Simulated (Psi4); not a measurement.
Run report: SiH$_{2}$OF, single-point calculation

The run: single-point calculation of SiH$_{2}$OF, multiplicity 2. Method and program: MP2/def2-SVP, UHF (Psi4 1.11).

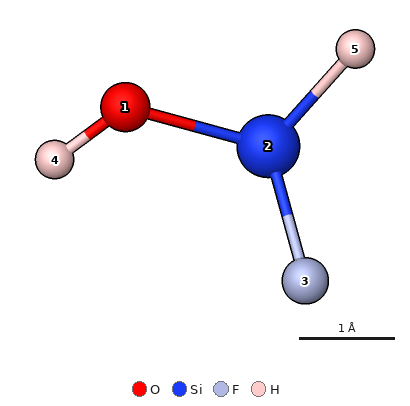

*The structure as given in the input (ball-and-stick view, seen on its broad side; atoms are numbered from 1 in the order of the input).*

The input (job.in):
```
memory 1600 mb

molecule molecule1 {
  0 2
  O      0.027700     1.137900    -0.556400
  Si     0.121400    -0.236200     0.285200
  F     -1.315500    -0.739700     0.722100
  H     -0.477400     1.183000    -1.369500
  H      0.954100    -0.003800     1.464900
  symmetry c1
}

set {
  basis def2-SVP
  reference uhf
  num_frozen_docc 7
}

e, wfn = energy('mp2', return_wfn=True)
```

Machine: 1 thread of AMD EPYC (Zen 3), 192 GiB of memory available, shared host.

Launched with:
```bash
psi4 -i job.in -o job.out -n 1
```

The program's output:
```
Psi4 1.11 release

    SCF Algorithm Type (re)set to DF.

   => Loading Basis Set <=

    Name: DEF2-SVP
    Role: ORBITAL
    Keyword: BASIS

         ---------------------------------------------------------
                                   SCF
                              UHF Reference
                        1 Threads,   1525 MiB Core
         ---------------------------------------------------------

  ==> Geometry <==

    Molecular point group: c1
    Full point group: C1

    Geometry (in Angstrom), charge = 0, multiplicity = 2:

       Center              X                  Y                   Z               Mass
    ------------   -----------------  -----------------  -----------------  -----------------
         O            0.345807665490     1.157476990599    -0.754817556732    15.994914619570
         SI           0.439507665490    -0.216623009401     0.086782443268    27.976926534650
         F           -0.997392334510    -0.720123009401     0.523682443268    18.998403162730
         H           -0.159292334510     1.202576990599    -1.567917556732     1.007825032230
         H            1.272207665490     0.015776990599     1.266482443268     1.007825032230

  Running in c1 symmetry.

  Rotational constants: A =      0.96307  B =      0.26116  C =      0.21325 [cm^-1]
  Rotational constants: A =  28871.99660  B =   7829.31843  C =   6392.93440 [MHz]
  Nuclear repulsion =  111.374576369796131

  Charge       = 0
  Multiplicity = 2
  Electrons    = 33
  Nalpha       = 17
  Nbeta        = 16

  ==> Algorithm <==

  SCF Algorithm Type is DF.
  DIIS enabled.
  MOM disabled.
  Fractional occupation disabled.
  Guess Type is SAD.
  Energy threshold   = 1.00e-08
  Density threshold  = 1.00e-08
  Integral threshold = 1.00e-12

  ==> Primary Basis <==

  Basis Set: DEF2-SVP
    Blend: DEF2-SVP
    Number of shells: 26
    Number of basis functions: 56
    Number of Cartesian functions: 59
    Spherical Harmonics?: true
    Max angular momentum: 2

   => Loading Basis Set <=

    Name: (DEF2-SVP AUX)
    Role: JKFIT
    Keyword: DF_BASIS_SCF

  ==> Integral Setup <==

  DFHelper Memory: AOs need 0.009 GiB; user supplied 1.118 GiB.
  SCF_SUBTYPE=INCORE selected. In-core MEM_DF algorithm will be used.
  Using in-core AOs.

  ==> MemDFJK: Density-Fitted J/K Matrices <==

    J tasked:                   Yes
    K tasked:                   Yes
    wK tasked:                   No
    Memory [MiB]:              1144
    Algorithm:                 Core
    Schwarz Cutoff:           1E-12
    Mask sparsity (%):       0.1913
    Fitting Condition:        1E-10

   => Auxiliary Basis Set <=

  Basis Set: (DEF2-SVP AUX)
    Blend: DEF2-UNIVERSAL-JKFIT
    Number of shells: 100
    Number of basis functions: 318
    Number of Cartesian functions: 381
    Spherical Harmonics?: true
    Max angular momentum: 4

  Minimum eigenvalue in the overlap matrix is 2.8875941206E-02.
  Reciprocal condition number of the overlap matrix is 7.3160824269E-03.
    Using symmetric orthogonalization.

  ==> Pre-Iterations <==

  SCF Guess: Superposition of Atomic Densities via on-the-fly atomic UHF (no occupation information).

   -------------------------
    Irrep   Nso     Nmo
   -------------------------
     A         56      56
   -------------------------
    Total      56      56
   -------------------------

  ==> Iterations <==

                           Total Energy        Delta E     RMS |[F,P]|

   @DF-UHF iter SAD:  -463.40844955329590   -4.63408e+02   0.00000e+00
   @DF-UHF iter   1:  -464.12588603846575   -7.17436e-01   8.41786e-03 DIIS/ADIIS
   @DF-UHF iter   2:  -464.19037085146226   -6.44848e-02   5.11787e-03 DIIS/ADIIS
   @DF-UHF iter   3:  -464.21903359708432   -2.86627e-02   5.96624e-04 DIIS/ADIIS
   @DF-UHF iter   4:  -464.22001164908988   -9.78052e-04   1.32824e-04 DIIS/ADIIS
   @DF-UHF iter   5:  -464.22007289677248   -6.12477e-05   5.72848e-05 DIIS
   @DF-UHF iter   6:  -464.22008380810752   -1.09113e-05   2.29579e-05 DIIS
   @DF-UHF iter   7:  -464.22008624781461   -2.43971e-06   6.79038e-06 DIIS
   @DF-UHF iter   8:  -464.22008653223918   -2.84425e-07   1.48976e-06 DIIS
   @DF-UHF iter   9:  -464.22008654519607   -1.29569e-08   4.21551e-07 DIIS
   @DF-UHF iter  10:  -464.22008654621516   -1.01909e-09   1.67927e-07 DIIS
   @DF-UHF iter  11:  -464.22008654639342   -1.78261e-10   5.55738e-08 DIIS
   @DF-UHF iter  12:  -464.22008654641240   -1.89857e-11   1.98961e-08 DIIS
   @DF-UHF iter  13:  -464.22008654641473   -2.33058e-12   5.92217e-09 DIIS
  Energy and wave function converged.

  ==> Post-Iterations <==

   @Spin Contamination Metric:   2.950605097E-03
   @S^2 Expected:                7.500000000E-01
   @S^2 Observed:                7.529506051E-01
   @S   Expected:                5.000000000E-01
   @S   Observed:                5.000000000E-01

    Orbital Energies [Eh]
    ---------------------

    Alpha Occupied:

       1A    -68.822170     2A    -26.279488     3A    -20.573113
       4A     -6.188264     5A     -4.302883     6A     -4.297073
       7A     -4.294885     8A     -1.569675     9A     -1.352225
      10A     -0.795271    11A     -0.726049    12A     -0.677459
      13A     -0.674193    14A     -0.599684    15A     -0.562827
      16A     -0.547569    17A     -0.337019

    Alpha Virtual:

      18A      0.158632    19A      0.182110    20A      0.227014
      21A      0.267956    22A      0.316344    23A      0.486612
      24A      0.597166    25A      0.613066    26A      0.634884
      27A      0.678983    28A      0.701684    29A      0.822542
      30A      0.908593    31A      1.067364    32A      1.107604
      33A      1.255287    34A      1.318279    35A      1.405929
      36A      1.438906    37A      1.568022    38A      1.571249
      39A      1.595085    40A      1.716489    41A      1.822740
      42A      1.838452    43A      1.985790    44A      2.021673
      45A      2.405747    46A      2.552824    47A      3.036729
      48A      3.195978    49A      3.308975    50A      3.439783
      51A      3.458158    52A      3.543800    53A      3.560147
      54A      3.592406    55A      3.966754    56A      4.064167

    Beta Occupied:

       1A    -68.816532     2A    -26.275884     3A    -20.568693
       4A     -6.179259     5A     -4.293640     6A     -4.291800
       7A     -4.283581     8A     -1.559922     9A     -1.340089
      10A     -0.779547    11A     -0.715807    12A     -0.671749
      13A     -0.655551    14A     -0.567947    15A     -0.541745
      16A     -0.528813

    Beta Virtual:

      17A      0.071880    18A      0.171799    19A      0.209043
      20A      0.260639    21A      0.276120    22A      0.346777
      23A      0.542634    24A      0.612073    25A      0.621707
      26A      0.664968    27A      0.715015    28A      0.738320
      29A      0.878163    30A      0.914320    31A      1.074429
      32A      1.123371    33A      1.264316    34A      1.329513
      35A      1.411012    36A      1.444399    37A      1.571434
      38A      1.580711    39A      1.601679    40A      1.718325
      41A      1.835895    42A      1.847640    43A      1.990360
      44A      2.027297    45A      2.416616    46A      2.555612
      47A      3.046138    48A      3.204016    49A      3.313275
      50A      3.443924    51A      3.462290    52A      3.551228
      53A      3.565189    54A      3.597301    55A      3.972284
      56A      4.067208

    Final Occupation by Irrep:
              A
    DOCC [    16 ]
    SOCC [     1 ]
    NA   [    17 ]
    NB   [    16 ]

  @DF-UHF Final Energy:  -464.22008654641473

   => Energetics <=

    Nuclear Repulsion Energy =            111.3745763697961308
    One-Electron Energy =                -866.5189172723992215
    Two-Electron Energy =                 290.9242543561883281
    Total Energy =                       -464.2200865464147341

  UHF NO Occupations:
  HONO-2 :   15  A 1.9997195
  HONO-1 :   16  A 1.9989902
  HONO-0 :   17  A 1.0000000
  LUNO+0 :   18  A 0.0010098
  LUNO+1 :   19  A 0.0002805
  LUNO+2 :   20  A 0.0001178
  LUNO+3 :   21  A 0.0000277

Computation Completed

Properties will be evaluated at   0.000000,   0.000000,   0.000000 [a0]

Properties computed using the SCF density matrix

 Multipole Moments:

 ------------------------------------------------------------------------------------
     Multipole            Electronic (a.u.)      Nuclear  (a.u.)        Total (a.u.)
 ------------------------------------------------------------------------------------

 L = 1.  Multiply by 2.5417464519 to convert [e a0] to [Debye]
 Dipole X            :         -1.8468417            1.9954619            0.1486202
 Dipole Y            :         -1.8290346            1.8223398           -0.0066948
 Dipole Z            :          0.1780711           -0.7783392           -0.6002681
 Magnitude           :                                                    0.6184291

 ------------------------------------------------------------------------------------

	total time  =          2 seconds =       0.03 minutes

  //>>>>>>>>>>>>>>>>>>>>>>>>>>>>>>>>>>>//
  //               DFMP2               //
  //<<<<<<<<<<<<<<<<<<<<<<<<<<<<<<<<<<<//

   => Loading Basis Set <=

    Name: (DEF2-SVP AUX)
    Role: RIFIT
    Keyword: DF_BASIS_MP2

	 --------------------------------------------------------
	                          DF-MP2
	      2nd-Order Density-Fitted Moller-Plesset Theory
	              UMP2 Wavefunction,   1 Threads

	 --------------------------------------------------------

	 --------------------------------------------------------
	                 NBF =    56, NAUX =   186
	 --------------------------------------------------------
	   CLASS    FOCC     OCC    AOCC    AVIR     VIR    FVIR
	   ALPHA       7      17      10      39      39       0
	    BETA       7      16       9      40      40       0
	 --------------------------------------------------------

	-----------------------------------------------------------
	 ==================> DF-MP2 Energies <====================
	-----------------------------------------------------------
	 Reference Energy          =    -464.2200865464147341 [Eh]
	 Singles Energy            =      -0.0000000000000000 [Eh]
	 Same-Spin Energy          =      -0.1184644821520222 [Eh]
	 Opposite-Spin Energy      =      -0.3315055902129062 [Eh]
	 Correlation Energy        =      -0.4499700723649284 [Eh]
	 Total Energy              =    -464.6700566187796539 [Eh]
	-----------------------------------------------------------
	 ================> DF-SCS-MP2 Energies <==================
	-----------------------------------------------------------
	 SCS Same-Spin Scale       =       0.3333333333333333 [-]
	 SCS Opposite-Spin Scale   =       1.2000000000000000 [-]
	 SCS Same-Spin Energy      =      -0.0394881607173407 [Eh]
	 SCS Opposite-Spin Energy  =      -0.3978067082554874 [Eh]
	 SCS Correlation Energy    =      -0.4372948689728281 [Eh]
	 SCS Total Energy          =    -464.6573814153875901 [Eh]
	-----------------------------------------------------------

	total time  =          1 seconds =       0.02 minutes

    Psi4 run time: 0:00:02.25
```

Summary:

- outcome: converged
- total energy: −464.670057 hartree
- SCF energy: −464.220087 hartree
- MP2 energy: −464.670057 hartree
- correlation energy: −0.449970 hartree
- basis functions: 56
- ⟨S²⟩: 0.753
- wall time: 3.9 s
- peak memory: 0.19 GiB
